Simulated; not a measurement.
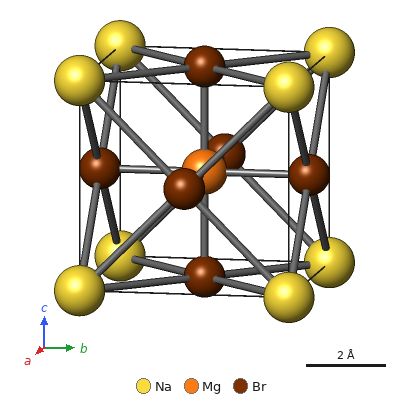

The figure gives a ball-and-stick picture of the atoms, viewed slightly off an axis. The conventional unit cell is outlined; an atom on or near a face, edge or corner is repeated at each equivalent position.

NaMgBr3, cubic perovskite, space group Pm-3m (No. 221), a = 5.427 Å, b = 5.427 Å, c = 5.427 Å, α = 90.00°, β = 90.00°, γ = 90.00°. It derives from a structure type filled with these elements by a generator (whether the compound takes this form wasn't checked). The cell was then strained or its atoms displaced on purpose. It went into a calculation with the program.

This one geometry was computed with an electronic-structure code (DFT, plane waves, PAW) at three levels of theory: HSE06, PBE and r2SCAN. It was relaxed with r2SCAN and then strained.

### How does the band gap change with the level of theory?

PBE: a gap of 2.51 eV, indirect; r2SCAN: a gap of 3.34 eV, indirect; HSE06: a gap of 3.68 eV, indirect.

### Collect the results in a table.

| level | cutoff (eV) | k-mesh of the run's cell | gap (eV) | pressure (GPa) |
| --- | --- | --- | --- | --- |
| HSE06 | 420 | 4×4×4 | 3.68 | -1.9 |
| PBE | 420 | 6×6×6 | 2.51 | -1.4 |
| r2SCAN | 500 | 6×6×6 | 3.34 | -2.1 |

Gaps are taken on the k-mesh, the band path or extra points of each run.

Wall time of the runs with 5 atoms in the input: PBE single point, 1.4 s; r2SCAN single point, 3 s; HSE06 single point, 30 s. They ran on 4 threads of Arm Neoverse V2. Launch command: `dft run input.yaml --threads 4 --pin off --max-ram 4608MiB --backend cpu --events-out ev --progress --plain --runs-dir out`. Each time covers all that its run computed. The hosts were shared with other jobs. The program was a development build.
